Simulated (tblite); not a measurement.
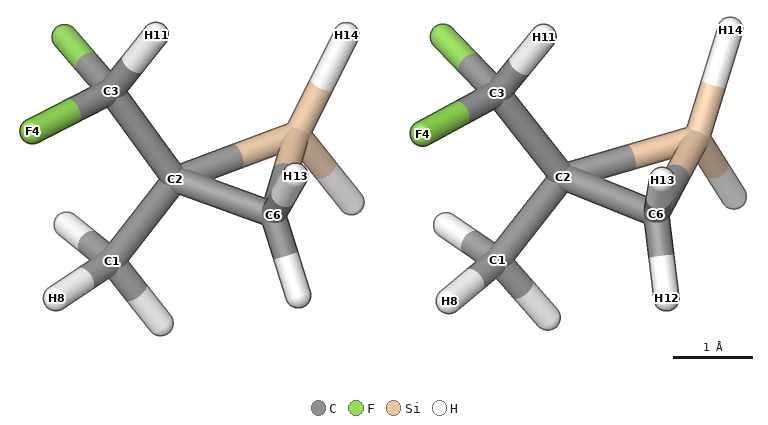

Two geometries of C4H8F2Si, drawn at one scale. One is the start of a relaxation, the other its converged end. A stick model, seen at a tilt.

These are results of GFN2-xTB geometry optimisation, gas phase in tblite 0.8.0, not measurements. 

**Which one is relaxed?**

The right one is the relaxed one. The largest move after the best rigid fit is that of an H atom, 0.27 Å. Largest moves by element: H 0.27 Å, Si 0.22 Å, C 0.11 Å, F 0.11 Å. Some distances before and after: C–Si 1.850 → 1.898 Å, C–C 1.503 → 1.540 Å, H–Si 1.478 → 1.450 Å, C–H 1.096 → 1.087 Å. Among the angles between lasting bonds that change: C–Si–H 106.5° → 118.5°, C–Si–H 106.8° → 117.7°, Si–C–H 113.6° → 120.8°. Over 47 geometry steps the energy falls by 0.430 eV.

Cost: the GFN2-xTB geometry optimisation behind this (15 atoms in its input) took 0.42 s (wall time) on one thread of Arm Neoverse N1, with a peak memory of 0.18 GiB. The host was shared with other jobs.
